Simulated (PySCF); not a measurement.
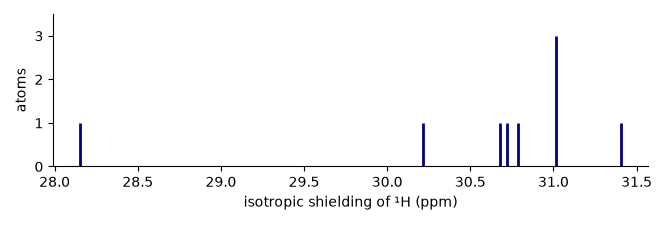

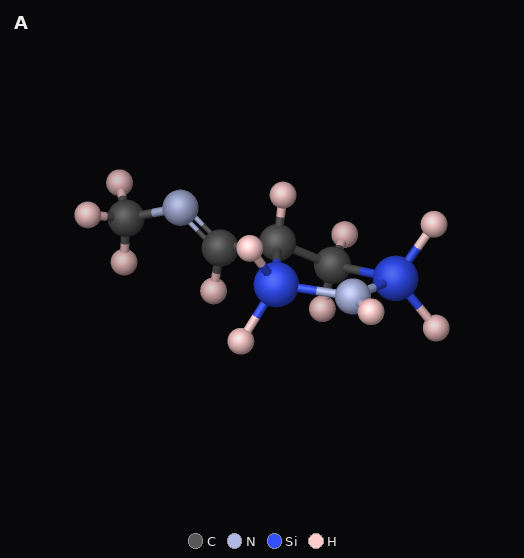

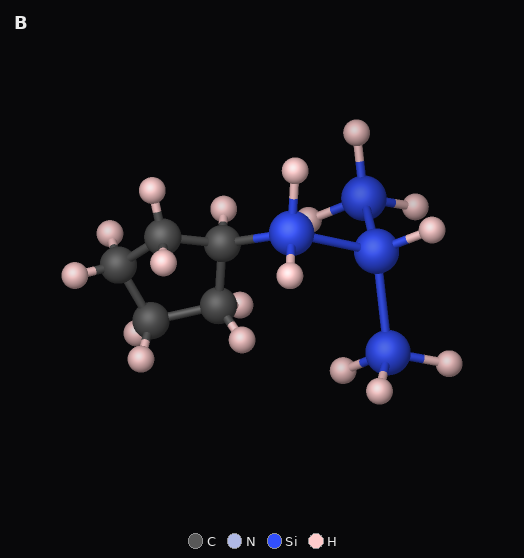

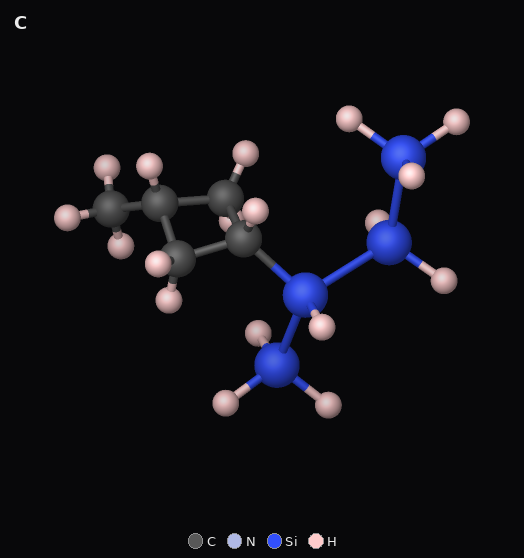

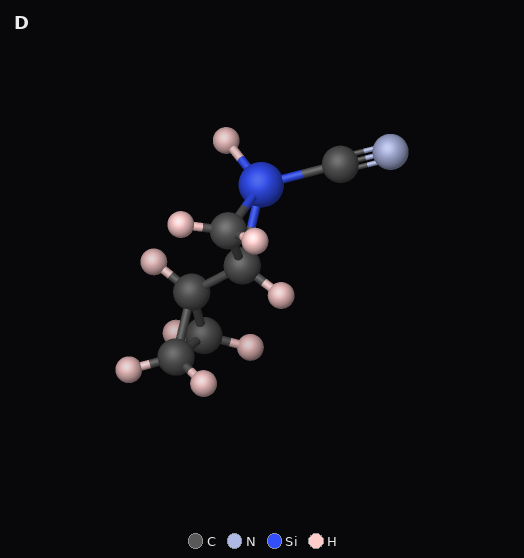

The sticks are computed shieldings of one of the molecules, for one fixed geometry (PBE0-D3(BJ)/def2-SVP) with near-equal lines merged to their mean. Low shielding means a high chemical shift. Method: GIAO CAM-B3LYP/pcSseg-1 NMR shielding, non-relativistic, gas phase (PySCF 2.14.0).

**Which molecule gives this pattern?**

D, `N#C[Si@@H]1C[C@H]1C1CC1`. Its 9 H atoms give lines at 28.15, 30.22, 30.68, 30.72, 30.79, 31.01 (3 atoms), 31.40 ppm.

Time and hardware: 4 timed runs behind this (CAM-B3LYP/pcSseg-1 NMR shielding; inputs of 17 to 27 atoms) took 62 s to 3.4 min of wall time each, on one thread of Arm Neoverse N1. The hosts were shared with other jobs.
